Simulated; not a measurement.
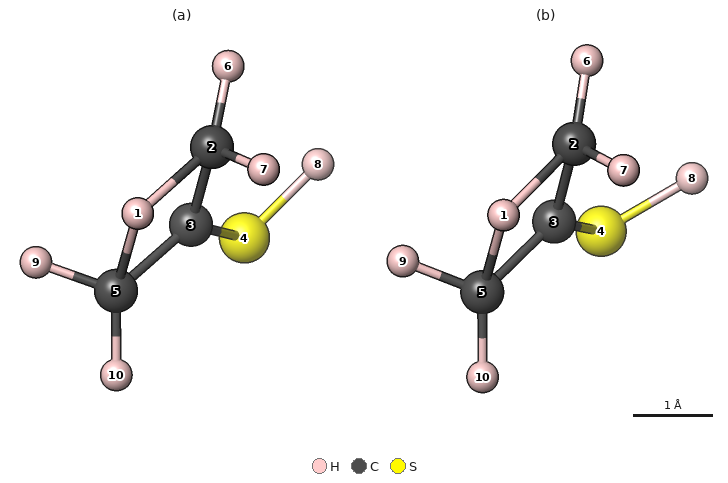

The structure of C3H6S before (left) and after (right) a constrained relaxation, at one scale.

The picture is a ball-and-stick view, seen from a free direction.

The reaction that was planned forms H1–C5 and breaks H1–C2 (atoms numbered from 1 in input order).

Level of theory: RKS PBE0-D4/def2-SVP.

Input file:
```yaml
crystal:
  periodic: [false, false, false]
  atoms:
    - {symbol: H, position_ang: [0.916800, -0.361500, -0.933000]}
    - {symbol: C, position_ang: [0.769100, 0.788600, -0.146800]}
    - {symbol: C, position_ang: [-0.300400, -0.057800, 0.245900]}
    - {symbol: S, position_ang: [-1.547000, 0.232800, 1.432800]}
    - {symbol: C, position_ang: [-0.133000, -1.210500, -0.556600]}
    - {symbol: H, position_ang: [1.256300, 1.429600, 0.593700]}
    - {symbol: H, position_ang: [0.650800, 1.323400, -1.082500]}
    - {symbol: H, position_ang: [-1.252200, 1.519500, 1.623600]}
    - {symbol: H, position_ang: [0.650200, -1.903200, -0.273300]}
    - {symbol: H, position_ang: [-1.010600, -1.760800, -0.903900]}
basis:
  gaussian: {orbitals: def2-SVP}
hamiltonian: {xc: pbe0, dispersion: d4}
relax: {f_tol: 0.08, max_steps: 120, escape_saddle: false, constraints: [{distance: [0, 4]}, {distance: [0, 1]}]}
```

### Summarise the run.

The largest move after the best rigid fit is that of H8, 0.22 Å. By element the largest moves are H 0.22 Å, S 0.13 Å, C 0.05 Å. Among the contacts that change: S4–H8 1.334 → 1.350 Å, C2–H7 1.084 → 1.098 Å, C2–H6 1.094 → 1.103 Å, C3–S4 1.746 → 1.737 Å. Bond angles that change, for instance: H1–C5–H9 85.2° → 80.0°, H1–C2–H7 86.1° → 81.8°, H6–C2–H7 110.1° → 112.7°. The optimiser took 5 steps. The run took of the order of 22 core-seconds on a shared host.
